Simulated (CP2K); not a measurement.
# PM6 run of C6H4F2 (1,4-difluorobenzene)

What is the vertical electron affinity of C6H4F2 (1,4-difluorobenzene) at PM6? 

Program for the calculation: CP2K 2026.2.

3 further runs of the same task are left out: 3 set aside as unsound or not needed.

### 1 The system as given

The species is C6H4F2 (12 atoms), meant as a singlet with charge 0. As SMILES, `Fc1ccc(F)cc1`. Geometry: relaxed at GFN2-xTB.

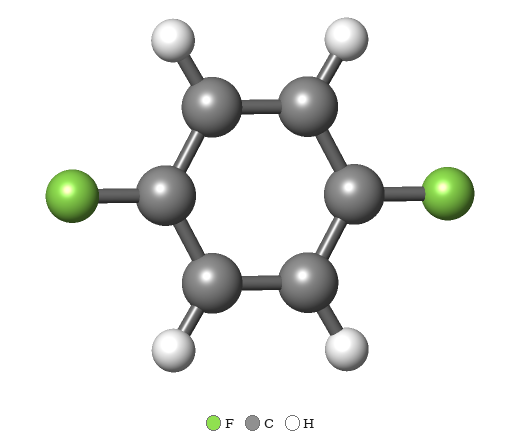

Viewed from a chosen angle; fluorine green, carbon grey, hydrogen white.

### 2 Energy and forces at PM6

File calc.inp:

```
&GLOBAL
  PROJECT calc
  RUN_TYPE ENERGY_FORCE
  PRINT_LEVEL MEDIUM
&END GLOBAL
&FORCE_EVAL
  METHOD QUICKSTEP
  &DFT
    &QS
      METHOD PM6
      EPS_DEFAULT 1.0E-10
      &SE
        &COULOMB
          CUTOFF [angstrom] 50
          RC_RANGE [angstrom] 0
        &END COULOMB
        &EXCHANGE
          CUTOFF [angstrom] 50
          RC_RANGE [angstrom] 0
        &END EXCHANGE
      &END SE
    &END QS
    # no periodic images
    &POISSON
      PERIODIC NONE
      POISSON_SOLVER ANALYTIC
    &END POISSON
    # SCF settings
    &SCF
      SCF_GUESS ATOMIC
      EPS_SCF 1.0E-07
      MAX_SCF 40
      &OT
        MINIMIZER DIIS
        PRECONDITIONER FULL_SINGLE_INVERSE
      &END OT
      &OUTER_SCF
        EPS_SCF 1.0E-07
        MAX_SCF 5
      &END OUTER_SCF
    &END SCF
    &PRINT
      &MOMENTS
        PERIODIC F
        REFERENCE COM
        MAX_MOMENT 1
      &END MOMENTS
      &MO_CUBES
        NLUMO 1
        NHOMO -1
        WRITE_CUBE F
      &END MO_CUBES
      &HIRSHFELD OFF
      &END HIRSHFELD
    &END PRINT
  &END DFT
  # structure
  &SUBSYS
    &CELL
      ABC 12.6 14.8 14.2
      PERIODIC NONE
    &END CELL
    &COORD
      F      0.819490    -1.509770     2.092640
      C      0.411960    -0.758770     1.051010
      C      0.724150     0.589780     1.036960
      C      0.305430     1.360910    -0.031920
      C     -0.411770     0.758690    -1.051270
      F     -0.820250     1.510870    -2.092120
      C     -0.723970    -0.589560    -1.037110
      C     -0.304900    -1.361010     0.031960
      H      1.285670     1.019040     1.851430
      H      0.527000     2.414930    -0.082260
      H     -1.285110    -1.020380    -1.850620
      H     -0.527690    -2.414740     0.081300
    &END COORD
    &TOPOLOGY
      &CENTER_COORDINATES
      &END CENTER_COORDINATES
    &END TOPOLOGY
  &END SUBSYS
  # extra output
  &PRINT
    &FORCES ON
    &END FORCES
  &END PRINT
&END FORCE_EVAL
```

Command:

```sh
$ OMP_NUM_THREADS=1 cp2k.psmp -i calc.inp > calc.out 2>&1
```

The log of the run:

```text
CP2K| version string:                                       CP2K version 2026.2
[...]
 GLOBAL| Method name                                                        CP2K
[...]
 GLOBAL| Run type                                                   ENERGY_FORCE
[...]
                             - Atoms:                                         12
[...]
                             - Spherical basis functions:                     36
[...]
 Number of electrons:                                                         42
[...]
     1 OT DIIS     0.80E-01    0.0     0.28454860       -53.7446240758 -5.37E+01
[...]
     6 OT DIIS     0.80E-01    0.0     0.00000009       -63.6006215566 -5.54E-12
  *** SCF run converged in     6 steps ***
  Core-core repulsion energy [eV]:                           4241.29747275914633
  Core Hamiltonian energy [eV]:                             -2834.58078273499041
  Two-electron integral energy [eV]:                        -6274.75523343165150
  Electronic energy [eV]:                                   -5971.95839945081570
  Total energy [eV]:                                        -1730.66092669166983
  Atomic reference energy [eV]:                              1727.65114836668113
  Heat of formation [kcal/mol]:                               -69.40714252593115
[...]
 SE_DIPOLE| Moment [Debye]         -0.00090948       0.00070085      -0.00072162
 SE_DIPOLE| Derivative [a.u.]       0.00000000       0.00000000       0.00000000
 *** WARNING in qs_scf_post_se.F:140 :: Printing of MO cube files not ***
 *** implemented for Semi-Empirical method.                           ***
 ENERGY| Total FORCE_EVAL ( QS ) energy [hartree]            -63.600621556583349
 FORCES| Atomic forces [hartree/bohr]
 FORCES|   Atom     x               y               z               |f|
 FORCES|      1 -3.02016294E-03  5.52267585E-03 -7.74893099E-03   9.98334935E-03
 FORCES|      2  6.69537091E-03 -1.21426803E-02  1.71051013E-02   2.20194724E-02
 FORCES|      3  8.31465223E-03  5.18479982E-03  1.23768688E-02   1.57861481E-02
 FORCES|      4  2.67463567E-03  1.55733781E-02 -1.74989859E-03   1.58979850E-02
 FORCES|      5 -6.76806396E-03  1.23453727E-02 -1.71390381E-02   2.21802061E-02
 FORCES|      6  3.13615216E-03 -5.76039186E-03  7.94091080E-03   1.02993024E-02
 FORCES|      7 -8.14844796E-03 -5.32493026E-03 -1.21977744E-02   1.56056973E-02
 FORCES|      8 -2.85887635E-03 -1.54436644E-02  1.48830035E-03   1.57764059E-02
 FORCES|      9  4.18092944E-03  5.39203254E-03  5.22861291E-03   8.59607927E-03
 FORCES|     10  2.84644340E-03  8.06184990E-03  1.62604061E-03   8.70285424E-03
 FORCES|     11 -4.27980601E-03 -5.31053094E-03 -5.39506698E-03   8.69627657E-03
 FORCES|     12 -2.77282658E-03 -8.09791115E-03 -1.53512562E-03   8.69605330E-03
 FORCES| Sum     1.11022302E-16  1.99840144E-15  1.13797860E-15
[...]
```

Wall time 1.4 s (1 thread of Arm Neoverse N1, shared host); peak memory 0.14 GiB.

### 3 The doublet anion

File molecule.inp:

```
&GLOBAL
  PROJECT_NAME molecule
  RUN_TYPE ENERGY_FORCE
  PRINT_LEVEL MEDIUM
&END

&FORCE_EVAL
  METHOD Quickstep
  &DFT
    CHARGE -1
    MULTIPLICITY 2
    UNRESTRICTED_KOHN_SHAM T
    ! Quickstep
    &QS
      METHOD PM6
      EPS_DEFAULT 1.0E-10
      &SE
        &COULOMB
          CUTOFF [angstrom] 50
          RC_RANGE [angstrom] 0
        &END
        &EXCHANGE
          CUTOFF [angstrom] 50
          RC_RANGE [angstrom] 0
        &END
      &END
    &END
    &POISSON
      PERIODIC NONE
      POISSON_SOLVER ANALYTIC
    &END
    ! SCF settings
    &SCF
      SCF_GUESS ATOMIC
      EPS_SCF 1.0E-07
      MAX_SCF 40
      &OT ON
        MINIMIZER CG
        PRECONDITIONER FULL_ALL
      &END
      &OUTER_SCF
        EPS_SCF 1.0E-07
        MAX_SCF 10
      &END
    &END
    &PRINT
      &MOMENTS
        PERIODIC F
        REFERENCE COM
        MAX_MOMENT 1
      &END
      &MO_CUBES
        NLUMO 5
        NHOMO -1
        WRITE_CUBE F
      &END
      &HIRSHFELD OFF
      &END
    &END
  &END
  ! structure
  &SUBSYS
    &CELL
      ABC [angstrom] 12.6 14.8 14.2
      PERIODIC NONE
    &END
    &COORD
      F      0.819490    -1.509770     2.092640
      C      0.411960    -0.758770     1.051010
      C      0.724150     0.589780     1.036960
      C      0.305430     1.360910    -0.031920
      C     -0.411770     0.758690    -1.051270
      F     -0.820250     1.510870    -2.092120
      C     -0.723970    -0.589560    -1.037110
      C     -0.304900    -1.361010     0.031960
      H      1.285670     1.019040     1.851430
      H      0.527000     2.414930    -0.082260
      H     -1.285110    -1.020380    -1.850620
      H     -0.527690    -2.414740     0.081300
    &END
    &TOPOLOGY
      &CENTER_COORDINATES
      &END
    &END
  &END
  ! extra output
  &PRINT
    &FORCES ON
    &END
  &END
&END
```

Command:

```sh
$ OMP_NUM_THREADS=1 cp2k.psmp -i molecule.inp > molecule.out 2>&1
```

The log of the run:

```text
CP2K| version string:                                       CP2K version 2026.2
[...]
 GLOBAL| Method name                                                        CP2K
[...]
 GLOBAL| Run type                                                   ENERGY_FORCE
[...]
                             - Atoms:                                         12
[...]
                             - Spherical basis functions:                     36
[...]
 Number of electrons:                                                         22
[...]
     1 OT CG       0.15E+00    0.0     0.17193283       -53.7918414024 -5.38E+01
[...]
    29 OT CG       0.13E+01    0.0     0.00000009       -63.6360691133 -1.67E-11
  *** SCF run converged in    29 steps ***
  Core-core repulsion energy [eV]:                           4241.29747275914633
  Core Hamiltonian energy [eV]:                             -2879.11418367552233
  Two-electron integral energy [eV]:                        -6187.61758569726135
  Electronic energy [eV]:                                   -5972.92297652415346
  Total energy [eV]:                                        -1731.62550376500690
  Atomic reference energy [eV]:                              1727.65114836668113
  Heat of formation [kcal/mol]:                               -91.65082002553405
[...]
 SE_DIPOLE| Moment [Debye]          0.00050234       0.00253452      -0.00010741
 SE_DIPOLE| Derivative [a.u.]       0.00000000       0.00000000       0.00000000
 *** WARNING in qs_scf_post_se.F:140 :: Printing of MO cube files not ***
 *** implemented for Semi-Empirical method.                           ***
 ENERGY| Total FORCE_EVAL ( QS ) energy [hartree]            -63.636069113333818
 FORCES| Atomic forces [hartree/bohr]
 FORCES|   Atom     x               y               z               |f|
 FORCES|      1  1.07968467E-03 -2.04068802E-03  2.73110564E-03   3.57618017E-03
 FORCES|      2 -1.86462048E-03  3.68874903E-03 -4.77337343E-03   6.31417238E-03
 FORCES|      3  2.28608441E-02 -1.56791696E-02  4.70461071E-02   5.46057757E-02
 FORCES|      4 -8.72707200E-03  4.24382164E-02 -3.33470144E-02   5.46734613E-02
 FORCES|      5  1.87435162E-03 -3.35177280E-03  4.81045495E-03   6.15532710E-03
 FORCES|      6 -9.77025175E-04  1.80905364E-03 -2.53936462E-03   3.26735764E-03
 FORCES|      7 -2.27038698E-02  1.53814471E-02 -4.67756308E-02   5.42218983E-02
 FORCES|      8  8.48312532E-03 -4.22969476E-02  3.29228362E-02   5.42670096E-02
 FORCES|      9  5.54204652E-04  3.39549813E-03 -3.83896731E-04   3.46178090E-03
 FORCES|     10  1.82969157E-03  1.25250614E-03  2.69772396E-03   3.49202770E-03
 FORCES|     11 -6.51547231E-04 -3.30803846E-03  2.09039166E-04   3.37806595E-03
 FORCES|     12 -1.75776723E-03 -1.28885403E-03 -2.59798708E-03   3.39122798E-03
 FORCES| Sum     1.66533454E-16 -6.10622664E-16 -6.80011603E-16
[...]
```

Run time: 2.4 s. Hardware: 1 thread of Arm Neoverse N1, shared host; peak memory 0.14 GiB.

### 4 Outcome

At PM6:

```
                                                 quantity           value
                             singlet C6H4F2: total energy    -63.60062 Eh
                            singlet C6H4F2: dipole moment          0.00 D
singlet C6H4F2: heat of formation at this unrelaxed shape  -69.4 kcal/mol
                 singlet C6H4F2: largest force on an atom      1.141 eV/Å
                              doublet anion: total energy    -63.63607 Eh
 doublet anion: heat of formation at this unrelaxed shape  -91.7 kcal/mol
                  doublet anion: largest force on an atom      2.811 eV/Å
        vertical electron affinity (to the doublet anion)        0.965 eV
```

At fixed nuclei the extra electron is bound by 0.96 eV (22.2 kcal/mol). The largest force (singlet C6H4F2) is 1.14 eV/Å: the shape isn't a stationary point for this species at this level. A minimal valence basis can't be trusted even for the sign of an electron affinity.
